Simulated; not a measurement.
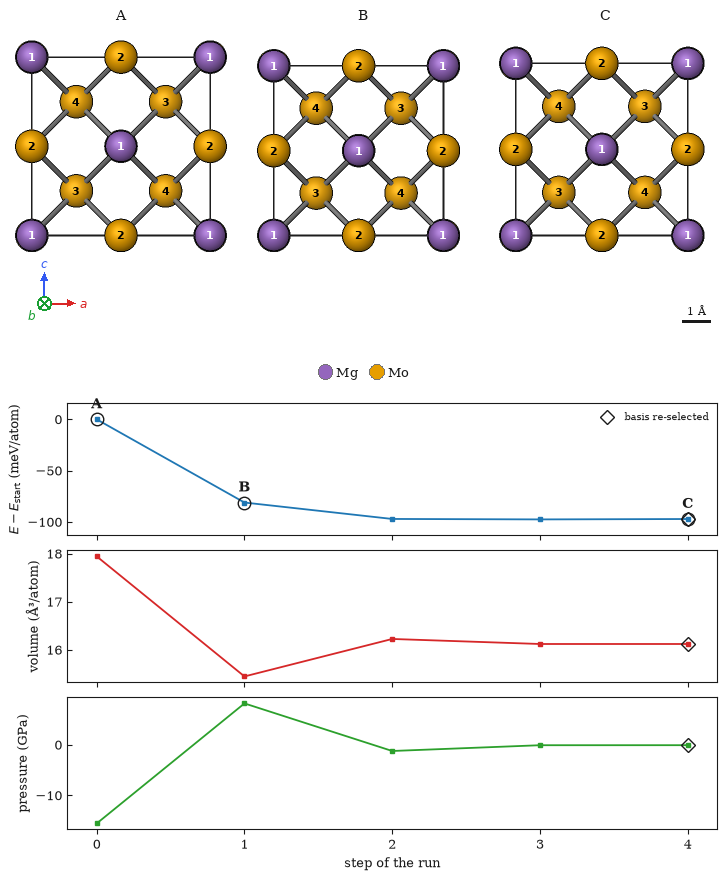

Frames of a relaxation of solid MgMo3 (built on the BiF3 (D0_3)_225 type) (coarse preliminary run), marked on the history of the run. The picture is a ball-and-stick view of the conventional cell (4 times the calculation's cell), seen along the b axis. Lengths and directions refer to the drawn axes.

Case: BiF3 (D0_3) type (Fm-3m, No. 225).

Level of theory: DFT PBE, scalar-relativistic, plane waves, PAW.

The input:
```yaml
crystal:
  lattice:
    - [0.0, 3.2985841342, 3.2985841342]
    - [3.2985841342, 0.0, 3.2985841342]
    - [3.2985841342, 3.2985841342, 0.0]
  atoms:
    - { symbol: Mg, position: [0.0, 0.0, 0.0] }
    - { symbol: Mo, position: [0.5, 0.5, 0.5] }
    - { symbol: Mo, position: [0.25, 0.25, 0.25] }
    - { symbol: Mo, position: [0.75, 0.75, 0.75] }
basis:
  ecutwfc: 420
kpoints:
  mp_grid: { grid: [4, 4, 4] }
hamiltonian:
  xc: pbe
scf:
  occupations: { method: gaussian, width: 0.1 }
  lower_state_search: "off"
output:
  forces: true
  stress: true
  eigenvalues: true
relax:
  adjacent_minimum: "off"
  f_tol: 0.04
  max_steps: 70
  cell: { stress_tol: 0.4 }
```

Run as
```bash
dft run input.yaml --threads 1 --pin off --max-ram 2560MiB --backend cpu --events-out ev --progress --plain --runs-dir out
```

### Describe the path.

Over 3 accepted moves (4 points after the start) the energy falls by 97.1 meV per atom. All forces vanish by symmetry, so only the cell relaxes. Pressure: −15.55 GPa at the start and −0.06 GPa at the end. At 1 point the geometry stayed and the basis and grid were re-selected for the new cell (energy shift of 0.4 meV per atom at most each time). No atom moves by more than 0.005 Å relative to the cell. The drawn cell changes as follows: a = b = c 6.597 → 6.366 Å (−3.5 %); the volume changes by −10.2 %. Near-neighbour distances that change, for instance: Mo2–Mo3 2.857 → 2.756 Å, Mg1–Mo3 2.857 → 2.756 Å. The space group stays Fm-3m (No. 225). Cost: 5.3 s on 1 thread of Arm Neoverse V2 (shared host), peak memory 0.31 GiB. From step 0 to 1: volume −13.9 %, energy −81.0 meV per atom. From step 1 to 4: volume +4.4 %, energy −16.1 meV per atom.
